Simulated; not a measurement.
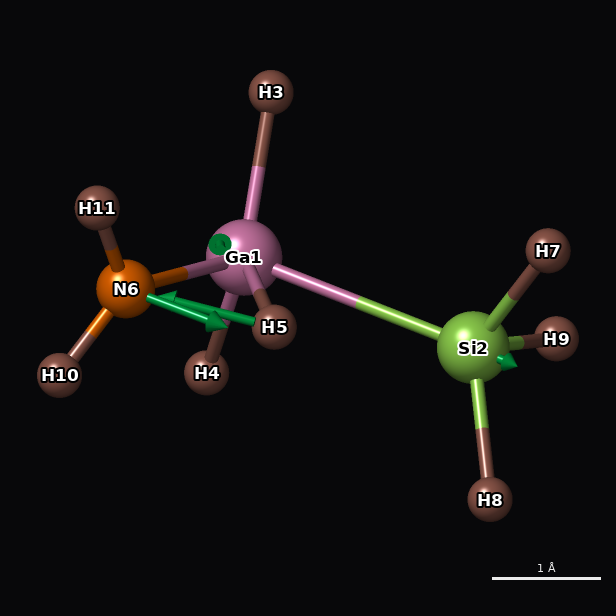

Arrows show the forces on the atoms, 0.5 Å of arrow for 1 eV/Å; forces under a tenth of the largest aren't drawn. Level of theory: PBE0-D4/def2-SVP.

> On which atom is the force largest, and how large is it?

On H5: 1.91 eV/Å.

List the force components in the frame of the picture (x right, y up, z towards the viewer), in eV/Å.

```json
{"atom": "Ga1", "Fx": "−0.04", "Fy": "0.22", "Fz": "−0.62"}
{"atom": "Si2", "Fx": "0.34", "Fy": "−0.15", "Fz": "0.21"}
{"atom": "H3", "Fx": "0.01", "Fy": "0.00", "Fz": "−0.01"}
{"atom": "H4", "Fx": "0.01", "Fy": "−0.01", "Fz": "0.00"}
{"atom": "H5", "Fx": "−1.84", "Fy": "0.48", "Fz": "−0.17"}
{"atom": "N6", "Fx": "1.48", "Fy": "−0.56", "Fz": "0.68"}
{"atom": "H7", "Fx": "−0.01", "Fy": "0.00", "Fz": "−0.01"}
{"atom": "H8", "Fx": "0.00", "Fy": "0.01", "Fz": "−0.02"}
{"atom": "H9", "Fx": "−0.02", "Fy": "0.01", "Fz": "−0.01"}
{"atom": "H10", "Fx": "0.02", "Fy": "0.00", "Fz": "−0.03"}
{"atom": "H11", "Fx": "0.03", "Fy": "0.01", "Fz": "−0.03"}
```

Run time: a run of the PBE0-D4/def2-SVP calculation behind this (11 atoms in its input) needed 54 s on 4 threads of Arm Neoverse V2. Launch command: `dft run in.yaml --threads 4 --pin off --events-out ev --progress --plain --max-ram 9574MiB`. The host was shared, and the program was a development build.
